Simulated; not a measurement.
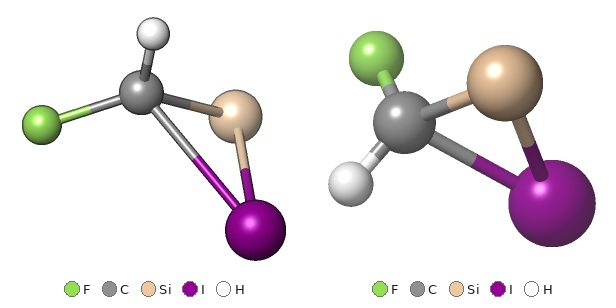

Both panels show the same species.

State: charge +1, singlet. Computed geometry: PBE0-D4/def2-TZVP optimisation. No frequency run is at hand to confirm it as a minimum.

Identify the structure.

It has 5 atoms: 1 carbon, 1 hydrogen, 1 fluorine, 1 iodine and 1 silicon (CHFISi(+)). This geometry has C1 symmetry.

Cost: the PBE0-D4/def2-TZVP run behind this (5 atoms in its input) took 39 s of wall time on 2 threads of Arm Neoverse V2. The host was shared with other jobs. The program was a development build.
